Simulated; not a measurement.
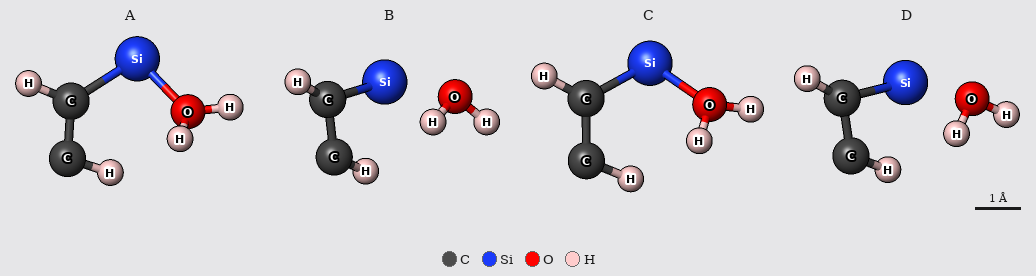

4 geometries from one relaxation of C2H4OSi, in shuffled order. The picture is a ball-and-stick view, seen face on.

It is one of the separated reactants of a reaction.

Theory: RKS PBE-D4/def2-SVP. Settings: force threshold 0.03 eV/Å; at most 250 steps.

### Put them in the order of the run, from the start to the converged end.

A, C, D, B. They are steps 0, 2, 5, 12, at +2.029 eV, +1.013 eV, +0.095 eV relative to the last. The largest move after the best rigid fit is that of the Si atom, 0.78 Å. By element the largest moves are Si 0.78 Å, H 0.68 Å, O 0.52 Å, C 0.23 Å. Some distances before and after: H–Si 2.631 → 2.047 Å, C–Si 2.779 → 2.213 Å, O–Si 1.771 → 2.221 Å, C–H 1.060 → 1.143 Å. Among the angles between lasting bonds that change: C–C–Si 120.9° → 86.5°, Si–C–H 128.4° → 146.2°, C–C–H 109.9° → 127.3°. Over 11 accepted moves (12 points after the start) the energy falls by 2.029 eV. Largest force component: 3.4 eV/Å at the start, 0.025 eV/Å at the end. The line search rejected the trial step at point 8 of the run. The run took 16 s on 2 threads of Arm Neoverse V2 (shared host).
